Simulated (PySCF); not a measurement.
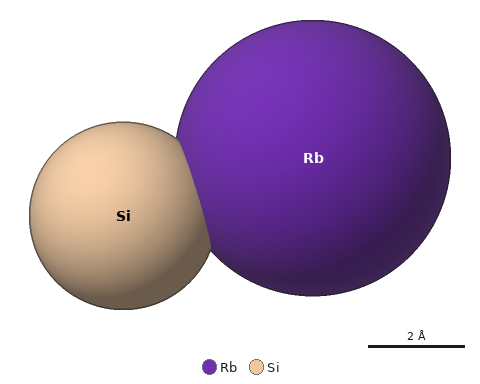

A diatomic species, drawn at its MP2/3-21G (UHF) bond length. Charge +1, triplet. Singly occupied orbitals: σ↑ π↑. Program: PySCF 2.14.0; non-relativistic.

Give the equilibrium distance, the harmonic wavenumber and the dissociation energy to ground-configuration atoms with MP2/3-21G (UHF); PBE0/3-21G (UKS).

The species is RbSi⁺.

```tsv
level	r_e (Å)	ω_e (cm⁻¹)	D_e (eV)
MP2/3-21G (UHF)	4.149	66	0.22
PBE0/3-21G (UKS)	3.999	69	0.24
```
